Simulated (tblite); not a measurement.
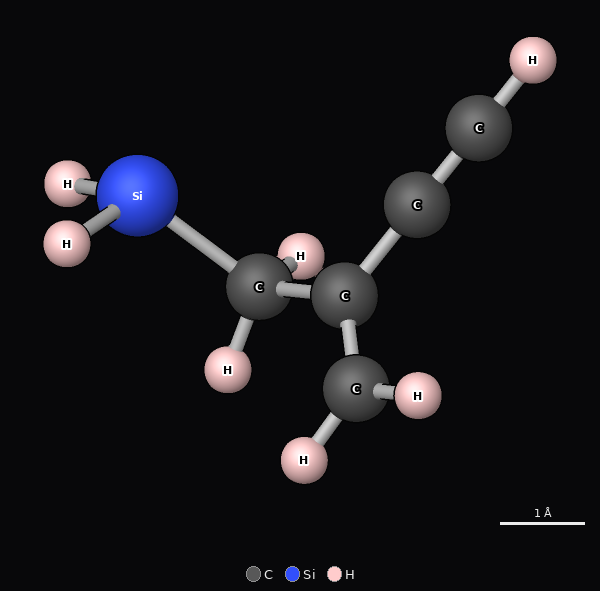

*The starting structure (ball-and-stick view, seen at a tilt).*

**C5H7Si (charge −1): geometry relaxation**

System: C5H7Si, charge −1.
Method: GFN2-xTB geometry optimisation, gas phase (tblite 0.8.0).

Input file
```
{"job": {"xc": "GFN2-xTB", "basis": "xTB", "kind": "relax"}, "charge": -1, "multiplicity": 1}
C      2.316200     1.409900     0.739600
C      1.496900     0.645400     0.288000
C      0.548400    -0.278400    -0.226300
C      0.919000    -1.533000    -0.475300
C     -0.853500     0.213400    -0.556600
Si    -1.964100     0.541400     0.905100
H      3.027300     2.097800     1.127100
H      0.240800    -2.265300    -0.882600
H      1.931800    -1.886700    -0.245400
H     -0.772500     1.134600    -1.151100
H     -1.363500    -0.509200    -1.216700
H     -3.237700     1.157300     0.459700
H     -2.293600    -0.726700     1.617200
```

The first line tells a small driver script what to run in tblite; the rest is the geometry in Å.

Hardware: 1 CPU thread, shared host.

Launched with:
```bash
OMP_NUM_THREADS=1 python <driver script> task.json out
```

Output
```
step      E/eV     max force
  0    -435.48946    1.885
  1    -435.57625    1.238
  2    -435.63576    0.902
  3    -435.67809    2.021
  4    -435.71544    1.104
  5    -435.73673    0.564
  6    -435.75482    0.397
  7    -435.76244    0.342
  8    -435.77169    0.253
  9    -435.77793    0.246
 10    -435.78302    0.199
 11    -435.78595    0.161
 12    -435.78834    0.191
 13    -435.79079    0.177
 14    -435.79287    0.142
 15    -435.79419    0.121
 16    -435.79504    0.088
 17    -435.79569    0.065
 18    -435.79631    0.065
 19    -435.79694    0.078
 20    -435.79763    0.077
 21    -435.79854    0.090
 22    -435.79981    0.113
 23    -435.80150    0.148
 24    -435.80374    0.160
 25    -435.80658    0.152
 26    -435.80947    0.160
 27    -435.81150    0.128
 28    -435.81257    0.100
 29    -435.81320    0.080
 30    -435.81384    0.065
 31    -435.81450    0.078
 32    -435.81501    0.073
 33    -435.81536    0.067
 34    -435.81572    0.057
 35    -435.81619    0.084
 36    -435.81669    0.084
 37    -435.81706    0.052
 38    -435.81729    0.047
 39    -435.81752    0.050
 40    -435.81780    0.059
 41    -435.81808    0.056
 42    -435.81830    0.043
 43    -435.81848    0.041
 44    -435.81869    0.050
 45    -435.81894    0.054
 46    -435.81917    0.044
 47    -435.81937    0.040
 48    -435.81960    0.054
 49    -435.81995    0.076
 50    -435.82041    0.083
 51    -435.82086    0.069
 52    -435.82123    0.055
 53    -435.82161    0.063
 54    -435.82211    0.079
 55    -435.82268    0.090
 56    -435.82321    0.066
 57    -435.82366    0.053
 58    -435.82410    0.070
 59    -435.82460    0.078
 60    -435.82510    0.055
 61    -435.82546    0.041
 62    -435.82570    0.043
 63    -435.82595    0.052
 64    -435.82621    0.045
 65    -435.82637    0.028
 66    -435.82643    0.038
 67    -435.82646    0.037
 68    -435.82649    0.027
 69    -435.82652    0.014
 70    -435.82654    0.008
 71    -435.82655    0.010
 72    -435.82656    0.012
 73    -435.82658    0.012
 74    -435.82659    0.010
 75    -435.82661    0.009
 76    -435.82662    0.006
 77    -435.82662    0.006
 78    -435.82663    0.006
 79    -435.82664    0.009
 80    -435.82664    0.011
 81    -435.82665    0.009
 82    -435.82666    0.006
 83    -435.82667    0.008
 84    -435.82667    0.008
 85    -435.82668    0.007
 86    -435.82668    0.006
 87    -435.82669    0.008
 88    -435.82670    0.011
 89    -435.82671    0.013
 90    -435.82672    0.013
 91    -435.82673    0.009
 92    -435.82674    0.009
 93    -435.82675    0.012
 94    -435.82677    0.021
 95    -435.82680    0.028
 96    -435.82685    0.030
 97    -435.82690    0.020
 98    -435.82695    0.020
 99    -435.82700    0.020
100    -435.82706    0.029
101    -435.82715    0.037
102    -435.82729    0.037
103    -435.82744    0.036
104    -435.82748    0.032
105    -435.82755    0.081
106    -435.82774    0.029
107    -435.82783    0.030
108    -435.82621    0.208
109    -435.82806    0.022
110    -435.82821    0.024
111    -435.82611    0.131
112    -435.82823    0.030
113    -435.82856    0.065
114    -435.82882    0.106
115    -435.82986    0.120
116    -435.83335    0.196
117    -435.84188    0.269
118    -435.85239    0.247
119    -435.80431    1.206
120    -435.85106    1.468
121    -435.85666    1.754
122    -435.88553    0.295
123    -435.89190    0.354
124    -435.90254    0.236
125    -435.91011    0.220
126    -435.91366    0.239
127    -435.91398    0.211
128    -435.91382    0.212
129    -435.91418    0.201
130    -435.91436    0.204
131    -435.91485    0.205
132    -435.91585    0.210
133    -435.91731    0.216
134    -435.91964    0.224
135    -435.92302    0.226
136    -435.92771    0.215
137    -435.93334    0.289
138    -435.93922    0.271
139    -435.94463    0.192
140    -435.94925    0.152
141    -435.93451    0.555
142    -435.95442    0.098
143    -435.95644    0.090
144    -435.96038    0.130
145    -435.96179    0.128
146    -435.96481    0.181
147    -435.96854    0.165
148    -435.97095    0.112
149    -435.97294    0.100
150    -435.97565    0.252
151    -435.97840    0.300
152    -435.98031    0.131
153    -435.98193    0.100
154    -435.98286    0.108
155    -435.98366    0.143
156    -435.98466    0.078
157    -435.98770    0.158
158    -435.98922    0.190
159    -435.99096    0.114
160    -435.99203    0.085
161    -435.99303    0.071
162    -435.99375    0.084
163    -435.99422    0.082
164    -435.99448    0.041
165    -435.99463    0.029
166    -435.99474    0.029
167    -435.99485    0.035
168    -435.99494    0.028
169    -435.99499    0.014
170    -435.99501    0.013
171    -435.99504    0.014
172    -435.99507    0.014
173    -435.99509    0.009
174    -435.99510    0.008
175    -435.99511    0.008
176    -435.99511    0.009
177    -435.99512    0.009
178    -435.99512    0.005
179    -435.99512    0.003
180    -435.99513    0.004
181    -435.99513    0.004
182    -435.99513    0.004
183    -435.99514    0.003
184    -435.99514    0.003
```

Trajectory as extended XYZ (Å, eV, eV/Å), 12 frames, from step=0 to step=184
```
13
Properties=species:S:1:pos:R:3:forces:R:3 step=0 energy=-435.48946
C     2.3162    1.4099    0.7396    0.0240   0.0420  -0.0350
C     1.4969    0.6454    0.2880   -0.2100   0.0460   0.1010
C     0.5484   -0.2784   -0.2263   -1.1080   0.9620  -0.2850
C     0.9190   -1.5330   -0.4753    0.7380  -0.7430   0.0950
C    -0.8535    0.2134   -0.5566    0.9480  -0.3660  -0.7850
Si   -1.9641    0.5414    0.9051   -0.3760   0.5930   1.7490
H     3.0273    2.0978    1.1271   -0.3220  -0.3100  -0.1790
H     0.2408   -2.2653   -0.8826   -0.0210   0.0060  -0.0010
H     1.9318   -1.8867   -0.2454   -0.4210   0.0840  -0.0650
H    -0.7725    1.1346   -1.1511    0.0220   0.0030   0.2390
H    -1.3635   -0.5092   -1.2167    0.4040  -0.1600  -0.0610
H    -3.2377    1.1573    0.4597    0.2860  -0.4260  -0.1960
H    -2.2936   -0.7267    1.6172    0.0360   0.2670  -0.5760
13
Properties=species:S:1:pos:R:3:forces:R:3 step=16 energy=-435.79504
C     2.2739    1.3977    0.7026   -0.0130  -0.0040  -0.0060
C     1.4470    0.6392    0.2714   -0.0320   0.0140  -0.0390
C     0.5083   -0.2742   -0.2788    0.0060  -0.0130   0.0540
C     0.9114   -1.5452   -0.4636    0.0000  -0.0010  -0.0010
C    -0.8323    0.2353   -0.5522    0.0530   0.0120  -0.0120
Si   -1.8749    0.6411    1.0593   -0.0030  -0.0410   0.0030
H     2.9757    2.0668    1.1086   -0.0430  -0.0190  -0.0230
H     0.2553   -2.2894   -0.8892   -0.0030   0.0060   0.0250
H     1.9008   -1.8770   -0.1784   -0.0490  -0.0130   0.0110
H    -0.7829    1.1889   -1.0838   -0.0040   0.0020  -0.0040
H    -1.3883   -0.4853   -1.1654    0.0570   0.0620  -0.0270
H    -3.1416    1.0380    0.3648   -0.0080   0.0010   0.0160
H    -2.2569   -0.7354    1.4875    0.0390  -0.0050   0.0030
13
Properties=species:S:1:pos:R:3:forces:R:3 step=33 energy=-435.81536
C     2.2364    1.4284    0.6694    0.0100  -0.0020   0.0010
C     1.4456    0.6239    0.2566    0.0020   0.0170  -0.0170
C     0.4999   -0.2832   -0.2878   -0.0080   0.0160   0.0230
C     0.8396   -1.5782   -0.4042   -0.0110   0.0180   0.0000
C    -0.8010    0.2967   -0.5998    0.0160   0.0130  -0.0230
Si   -1.8204    0.5784    1.0517    0.0060  -0.0080  -0.0130
H     2.9110    2.1299    1.0635    0.0120  -0.0070  -0.0030
H     0.1552   -2.3068   -0.8114    0.0030   0.0140   0.0070
H     1.7978   -1.9476   -0.0650   -0.0340  -0.0130  -0.0100
H    -0.6972    1.2896   -1.0433    0.0240   0.0240   0.0080
H    -1.3552   -0.3357   -1.3030    0.0020  -0.0460   0.0480
H    -3.1251    0.9369    0.4224   -0.0340  -0.0050  -0.0140
H    -2.0910   -0.8320    1.4337    0.0110  -0.0230  -0.0080
13
Properties=species:S:1:pos:R:3:forces:R:3 step=50 energy=-435.82041
C     2.2732    1.4352    0.6570   -0.0290  -0.0310  -0.0210
C     1.4724    0.6367    0.2513    0.0130   0.0360  -0.0040
C     0.5095   -0.2571   -0.2774   -0.0790  -0.0220  -0.0130
C     0.8072   -1.5639   -0.3789   -0.0100  -0.0140  -0.0130
C    -0.7882    0.3273   -0.5967   -0.0060   0.0080  -0.0260
Si   -1.8470    0.5542    1.0379    0.0070   0.0030   0.0030
H     2.9566    2.1314    1.0407    0.0600   0.0330   0.0220
H     0.0903   -2.2665   -0.7735   -0.0110  -0.0170  -0.0110
H     1.7460   -1.9759   -0.0403    0.0360   0.0220   0.0180
H    -0.6939    1.3250   -1.0331    0.0410  -0.0220   0.0150
H    -1.3332   -0.3128   -1.3007    0.0190   0.0280   0.0210
H    -3.1636    0.8421    0.3921   -0.0220  -0.0210  -0.0050
H    -2.0335   -0.8750    1.4043   -0.0170  -0.0040   0.0130
13
Properties=species:S:1:pos:R:3:forces:R:3 step=66 energy=-435.82643
C     2.3419    1.4144    0.6191   -0.0190  -0.0250  -0.0110
C     1.4951    0.6492    0.2405    0.0260   0.0180   0.0210
C     0.4992   -0.2270   -0.2569   -0.0070  -0.0090   0.0040
C     0.7769   -1.5425   -0.3394   -0.0090   0.0240  -0.0030
C    -0.7848    0.3838   -0.5816   -0.0170   0.0010   0.0050
Si   -1.9375    0.5244    1.0047   -0.0040  -0.0010  -0.0010
H     3.0710    2.0798    0.9770    0.0040   0.0080  -0.0010
H     0.0469   -2.2432   -0.7136    0.0140  -0.0060   0.0000
H     1.7178   -1.9522   -0.0005   -0.0160  -0.0010  -0.0060
H    -0.6636    1.3979   -0.9700    0.0050  -0.0130  -0.0010
H    -1.3154   -0.2152   -1.3280    0.0060   0.0010  -0.0030
H    -3.2612    0.6347    0.3100    0.0100  -0.0030   0.0000
H    -1.9907   -0.9035    1.4214    0.0060   0.0070  -0.0030
13
Properties=species:S:1:pos:R:3:forces:R:3 step=83 energy=-435.82667
C     2.3439    1.4119    0.6195   -0.0010  -0.0020  -0.0020
C     1.4918    0.6487    0.2497    0.0050   0.0000  -0.0020
C     0.4958   -0.2260   -0.2513    0.0020   0.0030   0.0000
C     0.7742   -1.5404   -0.3392   -0.0010  -0.0030  -0.0010
C    -0.7866    0.3856   -0.5810    0.0000   0.0020   0.0050
Si   -1.9414    0.5268    1.0029    0.0020   0.0020  -0.0070
H     3.0759    2.0785    0.9699   -0.0030   0.0000   0.0040
H     0.0484   -2.2409   -0.7215   -0.0020  -0.0020  -0.0010
H     1.7128   -1.9525    0.0022    0.0000   0.0010   0.0010
H    -0.6614    1.3984   -0.9701   -0.0010   0.0040  -0.0020
H    -1.3131   -0.2132   -1.3304   -0.0020  -0.0020   0.0000
H    -3.2640    0.6224    0.3058    0.0010  -0.0030   0.0010
H    -1.9807   -0.8989    1.4261    0.0000   0.0000   0.0030
13
Properties=species:S:1:pos:R:3:forces:R:3 step=100 energy=-435.82706
C     2.3383    1.4033    0.6318   -0.0110   0.0080   0.0120
C     1.4859    0.6441    0.2543    0.0060  -0.0110   0.0020
C     0.4923   -0.2268   -0.2572    0.0030   0.0070  -0.0060
C     0.7664   -1.5420   -0.3514   -0.0060  -0.0080   0.0080
C    -0.7855    0.3924   -0.5923   -0.0020   0.0010   0.0020
Si   -1.9427    0.5549    0.9878    0.0120  -0.0170   0.0200
H     3.0612    2.0719    0.9970    0.0060  -0.0060  -0.0040
H     0.0409   -2.2366   -0.7450   -0.0040  -0.0030   0.0020
H     1.6975   -1.9627    0.0006    0.0030   0.0110  -0.0060
H    -0.6517    1.4002   -0.9910    0.0000   0.0100  -0.0060
H    -1.3181   -0.2073   -1.3361    0.0030  -0.0130  -0.0090
H    -3.2708    0.5568    0.2968   -0.0110  -0.0040  -0.0020
H    -1.9180   -0.8477    1.4874    0.0020   0.0230  -0.0120
13
Properties=species:S:1:pos:R:3:forces:R:3 step=117 energy=-435.84188
C     2.2112    1.3554    0.7779   -0.1060  -0.2020  -0.1420
C     1.4221    0.5856    0.2908    0.1260   0.2240   0.0630
C     0.4420   -0.2326   -0.3178    0.0780  -0.0880   0.0410
C     0.6761   -1.5594   -0.4203   -0.0400   0.1120   0.0140
C    -0.7851    0.4546   -0.7191    0.0400  -0.0340  -0.0340
Si   -1.9411    0.6939    0.8485   -0.1540  -0.0990   0.0040
H     2.9341    1.9892    1.1984    0.0020   0.0220   0.0440
H    -0.0521   -2.2258   -0.8533   -0.0040  -0.0170  -0.0640
H     1.5705   -2.0108   -0.0169   -0.0030  -0.0270   0.0370
H    -0.5683    1.4331   -1.1613   -0.0220  -0.0720   0.0670
H    -1.3248   -0.1425   -1.4597   -0.0510   0.0460   0.0160
H    -3.1830   -0.0368    0.3941    0.1420   0.0360   0.0490
H    -1.4060   -0.3035    1.8213   -0.0080   0.0970  -0.0960
13
Properties=species:S:1:pos:R:3:forces:R:3 step=133 energy=-435.91731
C     2.1762    1.2719    0.8368   -0.1410  -0.0540  -0.0560
C     1.3263    0.5909    0.3192    0.1800   0.0000   0.0460
C     0.3813   -0.2209   -0.3547    0.0310   0.0380   0.0220
C     0.6075   -1.5512   -0.4431   -0.0310   0.0340   0.0550
C    -0.8131    0.4850   -0.8200   -0.0250   0.0170   0.0310
Si   -2.0146    0.6463    0.7138    0.0010  -0.0590   0.0930
H     2.8732    1.8882    1.3289   -0.0510  -0.0490  -0.0400
H    -0.0903   -2.2110   -0.9414    0.0950   0.0550   0.0260
H     1.4477   -2.0033    0.0674   -0.0500  -0.0760  -0.0730
H    -0.5644    1.4780   -1.2058   -0.0230  -0.0270   0.0440
H    -1.3324   -0.0669   -1.6074   -0.0070   0.0000   0.0380
H    -2.8546   -0.5897    0.6116    0.1250   0.0180  -0.0250
H    -1.1472    0.2834    1.8774   -0.1030   0.1030  -0.1600
13
Properties=species:S:1:pos:R:3:forces:R:3 step=150 energy=-435.97565
C     2.0543    1.2278    0.9388   -0.1920  -0.1150  -0.1010
C     1.2196    0.5831    0.3538    0.2110   0.1130   0.0790
C     0.3430   -0.2333   -0.3961   -0.0210   0.0450   0.0790
C     0.6282   -1.5530   -0.4685    0.0330  -0.0430  -0.0810
C    -0.8760    0.3949   -0.9085   -0.0210  -0.0480   0.0650
Si   -2.0709    0.5688    0.6083   -0.0480   0.0270  -0.0100
H     2.7166    1.8000    1.5180    0.0240   0.0580  -0.0060
H     0.0143   -2.2254   -1.0477   -0.0350  -0.0410   0.0120
H     1.4563   -1.9900    0.0734   -0.0330   0.0030  -0.0310
H    -0.7031    1.3832   -1.3384    0.0700  -0.0140   0.0330
H    -1.3635   -0.2336   -1.6547    0.0210   0.0060  -0.0700
H    -2.2399   -0.8367    1.0479    0.0260   0.0040   0.0110
H    -1.1833    1.1147    1.6565   -0.0340   0.0060   0.0200
13
Properties=species:S:1:pos:R:3:forces:R:3 step=167 energy=-435.99485
C     2.0280    1.2673    0.9229   -0.0090   0.0010  -0.0260
C     1.2483    0.5440    0.3582    0.0090   0.0070   0.0170
C     0.3566   -0.2783   -0.3669    0.0120  -0.0130   0.0040
C     0.6178   -1.6006   -0.4761   -0.0070   0.0040   0.0050
C    -0.8451    0.3852   -0.8804    0.0280  -0.0070  -0.0190
Si   -2.1078    0.5222    0.5811   -0.0140   0.0110   0.0110
H     2.6841    1.9070    1.4371   -0.0020  -0.0120   0.0050
H    -0.0331   -2.2529   -1.0396    0.0040   0.0110   0.0030
H     1.4410   -2.0696    0.0454   -0.0100   0.0120  -0.0110
H    -0.6309    1.3937   -1.2397   -0.0020   0.0030   0.0030
H    -1.2982   -0.1857   -1.6927    0.0000  -0.0090  -0.0060
H    -2.1400   -0.8591    1.1136    0.0000  -0.0020   0.0100
H    -1.3252    1.2274    1.6200   -0.0080  -0.0070   0.0030
13
Properties=species:S:1:pos:R:3:forces:R:3 step=184 energy=-435.99514
C     2.0328    1.2710    0.9148    0.0010   0.0020   0.0020
C     1.2490    0.5441    0.3608    0.0000  -0.0010  -0.0010
C     0.3577   -0.2780   -0.3646    0.0010   0.0000   0.0000
C     0.6188   -1.5999   -0.4744   -0.0020  -0.0010   0.0010
C    -0.8443    0.3826   -0.8800    0.0030   0.0000   0.0000
Si   -2.1146    0.5174    0.5779   -0.0010   0.0010  -0.0020
H     2.6902    1.9037    1.4357   -0.0010  -0.0010  -0.0010
H    -0.0322   -2.2505   -1.0391    0.0000  -0.0010  -0.0010
H     1.4435   -2.0685    0.0439   -0.0010   0.0020   0.0000
H    -0.6327    1.3925   -1.2368   -0.0020   0.0000  -0.0010
H    -1.2932   -0.1893   -1.6944    0.0000   0.0010   0.0020
H    -2.1364   -0.8597    1.1228    0.0010   0.0000   0.0010
H    -1.3430    1.2352    1.6163    0.0000  -0.0010   0.0010
```

Key numbers

- outcome: converged
- total energy: −435.9951 eV
- wall time: 1.1 s
- peak memory: 0.18 GiB

Hardware used: one thread of Arm Neoverse V1. The machine was shared with other jobs.
